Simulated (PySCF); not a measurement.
**Run report: HCl, frequency calculation**

- system: HCl
- method: RKS PBE0-D4/def2-TZVP, density fitting (PySCF 2.14.0)

The geometry comes from this level: PBE0-D4/def2-TZVP.

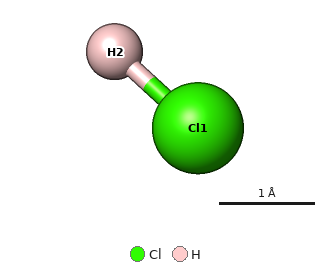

*The structure as given in the input (ball-and-stick view, seen at an oblique angle; atoms are numbered from 1 in the order of the input).*

Bond lengths as drawn: Cl–H 1.28 Å.

**The input**
```python
import json, numpy as np
from pyscf import gto, scf, dft, mp, cc
EV, BOHR = 27.211386245988, 0.529177210903
mol = gto.M(atom="""
Cl 0.892542 -1.676323 0.795866
H 0.299389 -1.150571 1.799493
""", basis="def2-tzvp", charge=0, spin=0, max_memory=8670, verbose=0)
def mean_field(mol, dm=None):
    mf = dft.RKS(mol, xc="pbe0").density_fit()
    mf.conv_tol = 1e-9; mf.grids.level = 4
    mf.kernel(dm0=dm)
    if not mf.converged: mf = mf.newton().run(mf.mo_coeff, mf.mo_occ)
    assert mf.converged
    return mf
def d4(mol):
    from pyscf.dispersion.dftd4 import DFTD4Dispersion
    real = gto.M(atom=[(mol.atom_pure_symbol(i), mol.atom_coord(i)) for i in range(2)], unit='B', charge=mol.charge, spin=None, basis='def2-svp', verbose=0)
    r = DFTD4Dispersion(real, xc="pbe0", atm=True).get_dispersion(grad=True); return r["energy"], r["gradient"]
def energy_and_gradient(mol, dm=None):
    mf = mean_field(mol, dm); e, g = d4(mol)
    return mf, (mf.e_tot + e) * EV, (mf.nuc_grad_method().kernel()[:2] + g) * EV / BOHR
out = {}
from pyscf.hessian import thermo
mf = mean_field(mol); n = mol.natm; h = mf.Hessian().kernel(); x0 = mol.atom_coords()
for i in range(n):
    for a in range(3):
        g = []
        for s in (1, -1):
            x = x0.copy(); x[i, a] += s * 0.005; g.append(d4(mol.set_geom_(x, unit='B', inplace=False))[1])
        h[i, :, a, :] += (g[0] - g[1]) / 0.01
for i in range(n): h[i, i] -= h[i].sum(0)  # translational sum rule: the analytic Hessian lacks the grid's response
w = thermo.harmonic_analysis(mol, h, imaginary_freq=False)['freq_wavenumber']; r = w[w > 0] * 1.239842e-4; T = [298.15, 498.15, 698.15, 898.15]
print("Vibrations: " + " ".join(f"{a:.2f}" for a in w) + f" cm⁻¹, zero-point energy {r.sum() / 2:.6f} eV")
A = [r.sum() / 2 + 8.617333e-5 * t * np.log(1 - np.exp(-r / 8.617333e-5 / t)).sum() for t in T]
out.update(energy=(mf.e_tot + d4(mol)[0]) * EV, converged=True, hessian=(h.transpose(0, 2, 1, 3).reshape(3 * n, -1) * EV / BOHR**2).round(5).tolist(), temperatures=T, free_energy=A)
out['s2'] = mf.spin_square()[0]; out['nelec'] = mol.nelec
print(f"Total energy {out['energy']:.6f} eV, <S^2> {out['s2']:.4f}")
json.dump(out, open("out.json", "w"), default=float)
```

Machine: 4 threads of Arm Neoverse V2, 23 GiB of memory available, shared host.

Launched with:
```bash
OMP_NUM_THREADS=4 python run.py
```

**Output**
```
Vibrations: 2996.13 cm⁻¹, zero-point energy 0.185736 eV
Total energy -12535.321564 eV, <S^2> 0.0000
```

**Summary**

```csv
quantity,value
outcome,converged
total energy,−12535.3216 eV
wall time,2.9 s (CPU time 7.3 s)
peak memory,0.46 GiB
```
